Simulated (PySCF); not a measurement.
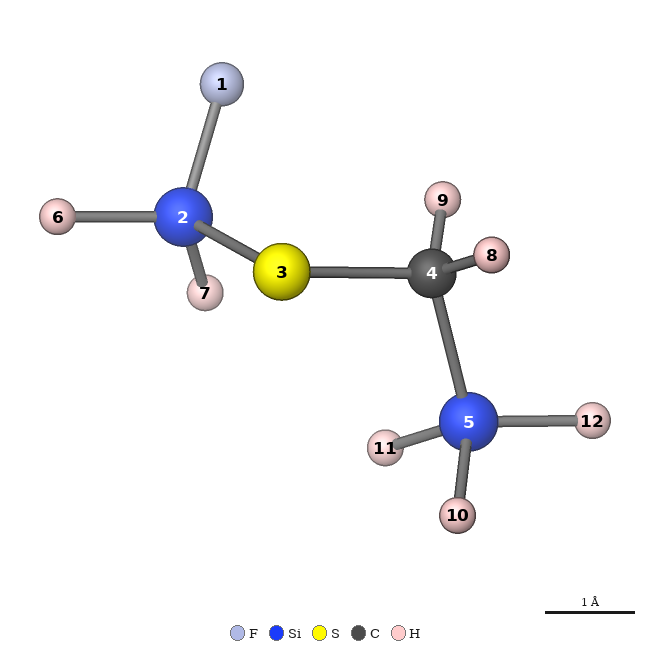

Orthographic view. Distant atoms are faded towards the background colour. Computed geometry: PBE0-D3(BJ)/def2-SVP optimisation. No frequency run is at hand to confirm it as a minimum.

Write a Z-matrix (Å, degrees) in the order of the atom numbers, with these reference atoms: 2 to 1; 3 to 2, 1; 4 to 3, 2, 1; 5 to 4, 3, 2; 6 to 2, 1, 3; 7 to 2, 6, 1; 8 to 4, 3, 2; 9 to 4, 8, 3; 10 to 5, 4, 8; 11 to 5, 10, 4; 12 to 5, 10, 11.

```
F  
Si   1   1.627
S    2   2.119   1   110.4
C    3   1.840   2   100.3   1   -63.7
Si   4   1.892   3   111.7   2   -89.1
H    2   1.485   1   109.6   3   116.1
H    2   1.486   6   113.2   1  -117.4
H    4   1.101   3   105.6   2   151.3
H    4   1.101   8   106.2   3   117.1
H    5   1.492   4   109.1   8    58.7
H    5   1.492  10   109.4   4  -120.2
H    5   1.496  10   109.5  11  -119.5
```

Timing: the PBE0-D3(BJ)/def2-SVP geometry optimisation behind this (12 atoms in its input) took 41 s (wall time) on one thread of Arm Neoverse V1, with a peak memory of 0.48 GiB. The host was shared, so the time is rough.
